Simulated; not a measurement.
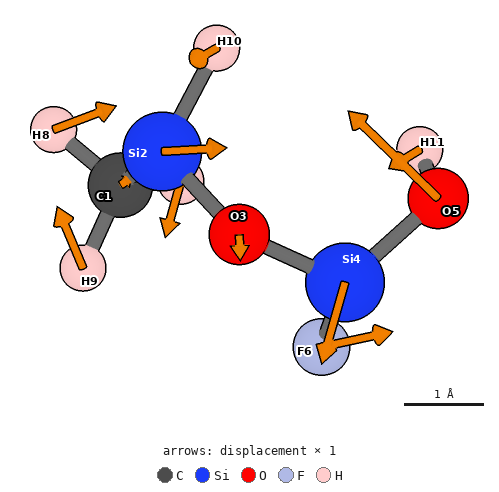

A relaxation of CH5FO2Si2 (coarse preliminary run). The starting structure is drawn; orange arrows show the displacements, at their true length. The two geometries are superimposed by the best rigid fit.

The picture is a ball-and-stick view, seen at a tilt.

The start comes from a force field.

Method: RKS PBE-D4/def2-SVP.

Input file:
```yaml
crystal:
  periodic: [false, false, false]
  atoms:
    - {symbol: C, position_ang: [-0.815600, 0.940100, -1.121000]}
    - {symbol: Si, position_ang: [0.453200, 1.302100, 0.153900]}
    - {symbol: O, position_ang: [0.250300, 0.450600, 1.434700]}
    - {symbol: Si, position_ang: [0.135800, -1.053800, 1.736000]}
    - {symbol: O, position_ang: [1.352700, -1.981200, 1.183800]}
    - {symbol: F, position_ang: [-1.237900, -1.591100, 0.956400]}
    - {symbol: H, position_ang: [-0.751600, -0.024200, -1.537000]}
    - {symbol: H, position_ang: [-0.730800, 1.710300, -1.968000]}
    - {symbol: H, position_ang: [-1.859300, 1.115200, -0.659600]}
    - {symbol: H, position_ang: [1.780900, 0.983600, -0.425400]}
    - {symbol: H, position_ang: [1.487800, -1.908600, 0.266800]}
basis:
  gaussian: {orbitals: def2-SVP}
hamiltonian: {xc: pbe, dispersion: d4}
relax: {f_tol: 0.03, max_steps: 200}
```

**What happened in the run?**

The atom that moves furthest after the best rigid fit is O5 (1.74 Å). Largest moves by element: O 1.74 Å, Si 1.14 Å, F 1.03 Å, H 0.94 Å, C 0.19 Å. Some distances before and after: Si4–O5 1.627 → 3.524 Å, Si2–O5 3.557 → 1.671 Å, Si4–H11 2.172 → 3.139 Å, Si2–O3 1.551 → 1.717 Å. New bonds form: Si2–O5 (3.56 → 1.67 Å). Bonds break: Si4–O5 (1.63 → 3.52 Å). Bond angles that change, for instance: O3–Si4–F6 106.5° → 100.0°, C1–Si2–O3 112.0° → 106.4°, C1–Si2–H10 107.8° → 112.9°. Among other motions, groups turn about O3–Si4 by about 60°. After 32 accepted moves (33 points after the start) the energy has fallen by 399.4 kJ/mol. Largest force component: 6.1 eV/Å at the start, 0.014 eV/Å at the end. The line search rejected the trial step at point 25 of the run, counted from 0.

Time and hardware: a run of the calculation behind this (11 atoms in its input) needed 59 s of wall time on 4 threads of Arm Neoverse V2. The host was shared, and the program was a development build.
